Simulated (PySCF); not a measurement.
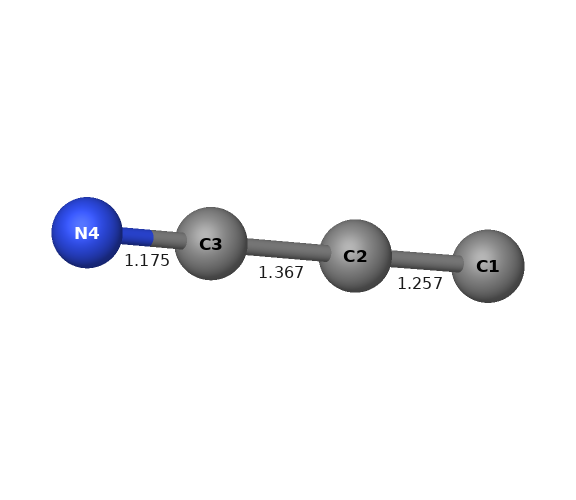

The numbers beside the sticks are distances in Å. Sticks don't show bond order. State: charge −1, singlet. Computed geometry: PBE0-D3(BJ)/def2-SVP optimisation. No frequency run is at hand to confirm it as a minimum.

Assign a bond order to each marked bond.

Answer. C1–C2 triple; C2–C3 single; C3–N4 triple. This is one Lewis structure.

Give the structure as SMILES.

Answer. [C-]#CC#N

Timing: the PBE0-D3(BJ)/def2-SVP geometry optimisation behind this (4 atoms in its input) took 3.3 s (wall time) on one thread (processor not recorded).
